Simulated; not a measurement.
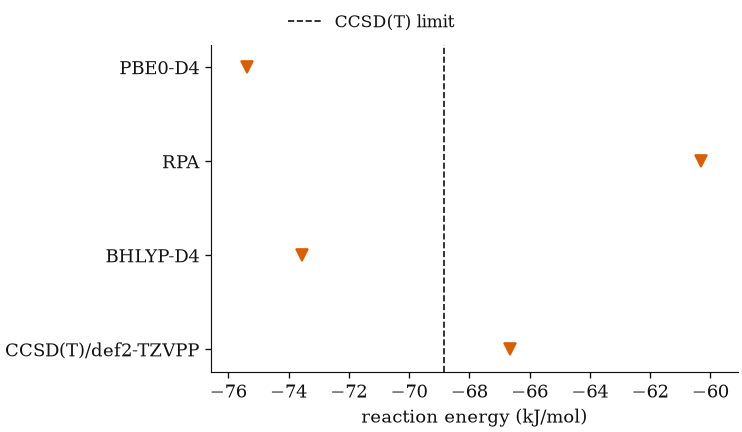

Electronic reaction energy of InHOCl₂ ([OH][In]([Cl])[Cl]) + H₂S (S) → InHSCl₂ ([SH][In]([Cl])[Cl]) + H₂O (O) (SMILES in brackets) at several levels (functionals in def2-TZVPP unless a basis is named), isolated molecules at PBE0-D4 triple-zeta geometries, minima by their frequencies, no zero-point or thermal terms. The line is frozen-core CCSD(T) at the basis limit (MP2 extrapolated from triple and quadruple zeta, plus CCSD(T) less MP2 in a smaller set). RPA holds a correlation term that converges slowly with the basis, so part of the distance to the limit is basis error. The distance of CCSD(T)/def2-TZVPP to the limit includes basis error. Core potentials past Kr.

Q: What do zero-point energy and temperature add?

A: Zero-point change 6.3 kJ/mol; at 298.15 K and 1 bar the CCSD(T) limit plus thermal terms gives an enthalpy of reaction of −61.4 and a free energy of −60.5 kJ/mol (harmonic PBE0-D4 modes, ideal gas).

Q: Give the values.

A:
```
             level  kJ/mol  less CCSD(T) limit
           PBE0-D4   −75.4                −6.5
               RPA   −60.3                 8.5
          BHLYP-D4   −73.6                −4.7
CCSD(T)/def2-TZVPP   −66.6                 2.2
     CCSD(T) limit   −68.8                 0.0
```

Caveats: outer-core shells are correlated without core-valence functions, which makes the correlated values less sure; spin-orbit coupling is left out, and with In it can shift these values.
